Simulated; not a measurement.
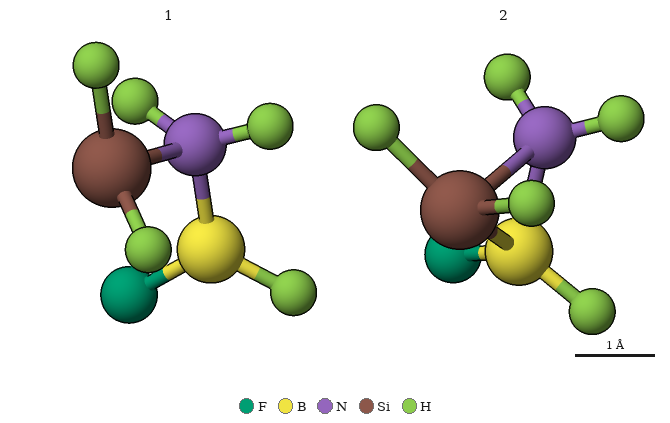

Two geometries of BSiNH5F, drawn at one scale. One is the start of a relaxation, the other its converged end. The picture is a ball-and-stick view, seen from a free direction.

The calculation used RKS PBE-D4/6-31G* in the program. (no spin polarisation; force threshold 0.02 eV/Å; at most 50 steps)

Which of the two is the end point?

Structure 2 is the relaxed one. The run was meant to prepare an end point of a later path (hydrogen shift) calculation, from a guessed geometry; whether the relaxed structure still is that end point isn't judged here. The largest move after the best rigid fit is that of an H atom, 1.19 Å. By element the largest moves are H 1.19 Å, Si 0.56 Å, F 0.54 Å, B 0.40 Å, N 0.21 Å. Near-neighbour distances that change, for instance: H–Si 1.986 → 2.568 Å, B–Si 2.624 → 2.093 Å, N–Si 1.731 → 1.964 Å, H–Si 1.445 → 1.509 Å. Among the angles between lasting bonds that change: B–N–Si 107.2° → 71.6°, Si–N–H 87.9° → 114.8°, H–N–H 135.1° → 110.9°. Among other motions, torsion angles change about N–Si by about 60°. The energy falls by 286.9 kJ/mol in 18 geometry steps. Largest force component: 5.2 eV/Å at the start, 0.011 eV/Å at the end. The run took roughly 40 core-seconds on a shared host.
